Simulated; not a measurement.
**AlFH2SiTe (SMILES [F][Al]1[SiH2][Te]1): density, localisation and related maps**

```xyz
6

Al   -0.1750   -0.4963    0.8685
F    -1.6796   -0.1425    1.4675
Si    1.8916   -1.5906    0.9593
Te    1.3286    0.0149   -1.0289
H     3.0689   -1.1127    1.7444
H     2.1300   -2.9898    0.4945
```

Geometry: PBE0-D3(BJ)/def2-SVP; core potentials replace the inner electrons of Te.

Method: isolated molecule in a Gaussian basis; Kohn-Sham density functional theory, functional PBE0.

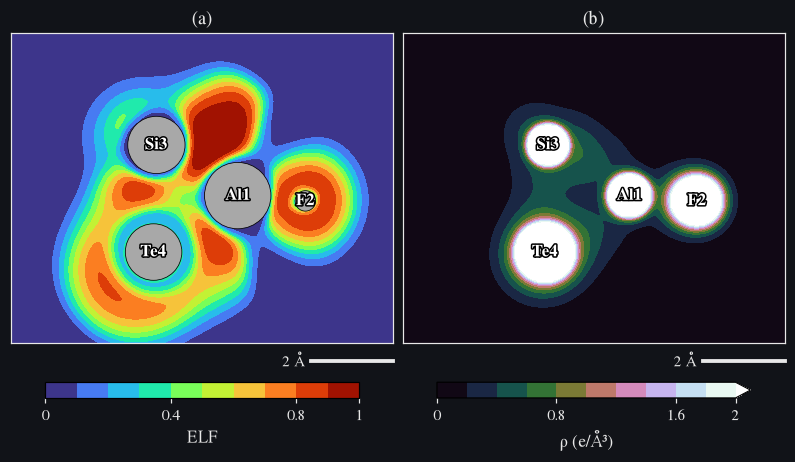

Figure 1. (a) electron localisation function; (b) electron density on the plane of atoms Si3, Al1 and Te4. Grey discs cover the atomic cores in the ELF map.

**Read the bonding off the picture.**

- The section cuts through Al, F, Si and Te sites.
- Al–F (1.66 Å): the density is about 0.89 e/Å³ at the midpoint; the ELF peaks at about 0.85 in the valence shell of F, 0.6 Å from its nucleus, and is about 0.35 at the midpoint.
- Al–Si (2.34 Å): ρ is about 0.49 e/Å³ halfway; the ELF peaks at about 0.90 between the atoms; a covalent bond.
- Al–Te (2.47 Å): ρ is about 0.52 e/Å³ halfway; the ELF peaks at about 0.75 in the valence shell of Te, 1.3 Å from its nucleus, and is about 0.70 at the midpoint.
- Si–Te (2.62 Å): the density is about 0.48 e/Å³ at the midpoint; the ELF peaks at about 0.80 between the atoms (a covalent bond).
- The ELF also peaks beside Te4 and F2, away from the bonds: lone-pair regions.

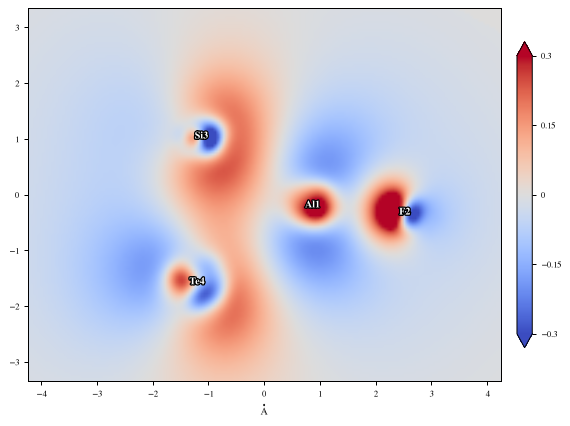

Figure 2. One frontier orbital on the plane of atoms F2, Al1 and Si3 (values in Å⁻³ᐟ²; the overall sign is arbitrary).

**Which orbital is it: HOMO or LUMO?**

The LUMO, at −1.88 eV. By Hirshfeld shares it lies mainly on Al1 (about 50 %), Te4 (about 25 %), Si3 (about 15 %) and F2 (about 10 %).

The run behind this (6 atoms in its input) took 27 s (wall time) on one thread of Intel Xeon at 2.5 GHz (Skylake/Cascade Lake). The command was `dft run input.yaml --threads 1 --pin off --max-ram 2610MiB --events-out events.jsonl --progress --plain --runs-dir runs`. The host was shared with other jobs. The program was a development build.
